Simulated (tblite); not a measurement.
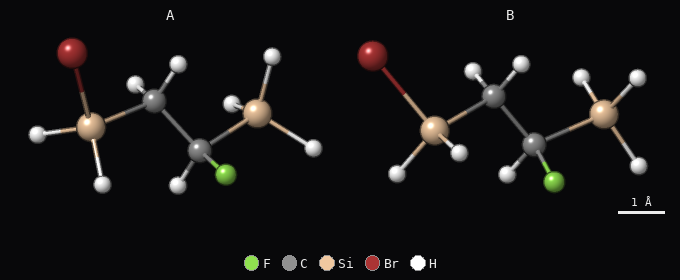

Two geometries of C2H8BrFSi2, drawn at one scale. One is the start of a relaxation, the other its converged end. A ball-and-stick model, seen at a tilt.

The calculation used GFN2-xTB geometry optimisation, gas phase (tblite 0.8.0). 

Which geometry has the lower energy?

Answer. Structure B is the relaxed one. The largest move after the best rigid fit is that of the Br atom, 1.18 Å. Largest moves by element: Br 1.18 Å, H 1.08 Å, F 0.43 Å, C 0.27 Å, Si 0.19 Å. Among the contacts that change: C–Si 1.856 → 1.925 Å, Br–Si 2.271 → 2.225 Å, C–Si 1.854 → 1.899 Å, C–H 1.115 → 1.091 Å. Among the angles between lasting bonds that change: Si–C–C 104.8° → 114.5°, F–C–H 112.1° → 104.4°, H–Si–H 108.0° → 114.1°. Groups turn about C–Si by about 50°. Over 117 geometry steps the energy falls by 9.02 kcal/mol.

Run time: the GFN2-xTB geometry optimisation behind this (14 atoms in its input) took 0.88 s (wall time) on one thread of Arm Neoverse V1, with a peak memory of 0.18 GiB. The host was shared, so the time is rough.
